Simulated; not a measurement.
# Rb on the B site in BN: how the atoms around it move

Rb on the B site in BN, a crystal with space group F4̄3m: charge state +1, in a supercell of 128 atoms whose total spin moment was set to 1 μB. The atoms were relaxed with r²SCAN.

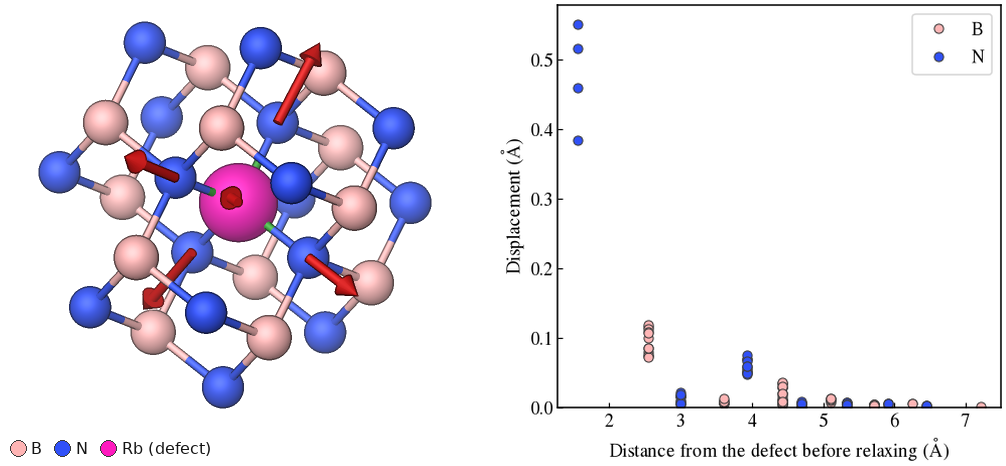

Left: the surroundings of the defect before relaxing, with arrows 3 times as long as the displacements. Right: how far each other atom moves.

The nearest neighbours of the Rb atom are four N. Their distance from it grows from 1.56 to 2.05 Å on average. They don't all do so alike: afterwards they lie between 1.99 and 2.12 Å away. Rb itself leaves the site's centre by 0.20 Å. The largest displacement of another atom is 0.55 Å; beyond 5.1 Å, half the shortest distance between a defect and its periodic image, no atom moves by more than 0.01 Å.

Measured cost: 8.6 min on 4 threads of Intel Xeon Platinum 8259CL at 2.50GHz (Skylake/Cascade Lake), shared host (relaxation of atoms, r2SCAN, spin-polarised, RbB63N64, 128 atoms, charge +1, k-mesh 1×1×1, cutoff 500 eV).
